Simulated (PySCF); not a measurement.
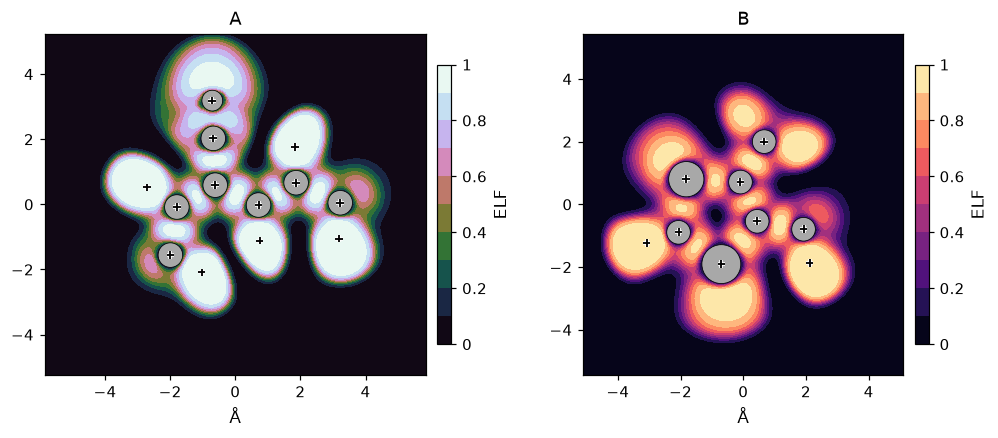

The electron localisation function of 2 systems, each on a plane through atoms (crosses mark nuclei in the plane; grey discs cover the cores).

Method: wB97X-D/def2-SVPD, SCF density, gas phase (PySCF 2.14.0).

System 1: C6H9PS (SMILES CCc1scpc1C), the plane of atoms P6, C7 and C8. Geometry: GFN2-xTB.

| atom | x (Å) | y (Å) | z (Å) |
| --- | --- | --- | --- |
| C | -2.1959 | -0.2245 | 0.2036 |
| C | -1.1064 | -0.3036 | -0.8679 |
| C | 0.1138 | 0.4524 | -0.4470 |
| S | 0.1480 | 2.1524 | -0.7722 |
| C | 1.6707 | 2.4221 | -0.0378 |
| P | 2.4821 | 1.0950 | 0.6496 |
| C | 1.1899 | -0.0511 | 0.2152 |
| C | 1.3191 | -1.5042 | 0.5683 |
| H | -3.0714 | -0.7898 | -0.1063 |
| H | -2.4892 | 0.8103 | 0.3651 |
| H | -1.8364 | -0.6294 | 1.1466 |
| H | -0.8450 | -1.3475 | -1.0504 |
| H | -1.4906 | 0.1200 | -1.7982 |
| H | 2.0400 | 3.4321 | -0.0505 |
| H | 0.4950 | -1.8274 | 1.2027 |
| H | 2.2522 | -1.6743 | 1.1004 |
| H | 1.3171 | -2.1203 | -0.3310 |

System 2: C8H11N (SMILES C/C=C/C(C#N)=C\CC), the plane of atoms C2, C3 and C4. Geometry: PBE0-D3(BJ)/def2-SVP.

```json
{"atom": "C", "x (Å)": "3.2907", "y (Å)": "-0.2530", "z (Å)": "-0.6135"}
{"atom": "C", "x (Å)": "2.2784", "y (Å)": "0.4708", "z (Å)": "0.2024"}
{"atom": "C", "x (Å)": "0.9889", "y (Å)": "0.1161", "z (Å)": "0.3174"}
{"atom": "C", "x (Å)": "-0.0036", "y (Å)": "0.8332", "z (Å)": "1.1190"}
{"atom": "C", "x (Å)": "0.4500", "y (Å)": "1.9986", "z (Å)": "1.8299"}
{"atom": "N", "x (Å)": "0.8310", "y (Å)": "2.9362", "z (Å)": "2.3960"}
{"atom": "C", "x (Å)": "-1.3096", "y (Å)": "0.4947", "z (Å)": "1.2490"}
{"atom": "C", "x (Å)": "-2.0144", "y (Å)": "-0.6504", "z (Å)": "0.6069"}
{"atom": "C", "x (Å)": "-3.1646", "y (Å)": "-0.1932", "z (Å)": "-0.2886"}
{"atom": "H", "x (Å)": "3.7252", "y (Å)": "0.4102", "z (Å)": "-1.3804"}
{"atom": "H", "x (Å)": "4.1328", "y (Å)": "-0.5912", "z (Å)": "0.0135"}
{"atom": "H", "x (Å)": "2.8627", "y (Å)": "-1.1308", "z (Å)": "-1.1191"}
{"atom": "H", "x (Å)": "2.6257", "y (Å)": "1.3590", "z (Å)": "0.7451"}
{"atom": "H", "x (Å)": "0.6306", "y (Å)": "-0.7678", "z (Å)": "-0.2175"}
{"atom": "H", "x (Å)": "-1.9295", "y (Å)": "1.1407", "z (Å)": "1.8806"}
{"atom": "H", "x (Å)": "-2.4187", "y (Å)": "-1.2957", "z (Å)": "1.4080"}
{"atom": "H", "x (Å)": "-1.3168", "y (Å)": "-1.2775", "z (Å)": "0.0335"}
{"atom": "H", "x (Å)": "-2.7947", "y (Å)": "0.4195", "z (Å)": "-1.1245"}
{"atom": "H", "x (Å)": "-3.8914", "y (Å)": "0.4143", "z (Å)": "0.2729"}
{"atom": "H", "x (Å)": "-3.7024", "y (Å)": "-1.0560", "z (Å)": "-0.7090"}
```

**Match each panel to its system.**

Panel A is system 2, C8H11N: the plane holds C, N and H. C–N (1.16 Å): the ELF peaks at about 0.85 between the atoms; a multiple bond. Panel B is system 1, C6H9PS: the plane holds C, S, P and H. C–C (1.36 Å): the ELF peaks at about 0.95 between the atoms, as expected for a covalent bond.

Cost: of two timed runs behind this (TDDFT wB97X-D/def2-SVPD; inputs of 17 to 20 atoms), the shorter needed 82 s of wall time and the longer 92 s, on one thread of Arm Neoverse V1 or Arm Neoverse V2. The hosts were shared with other jobs.
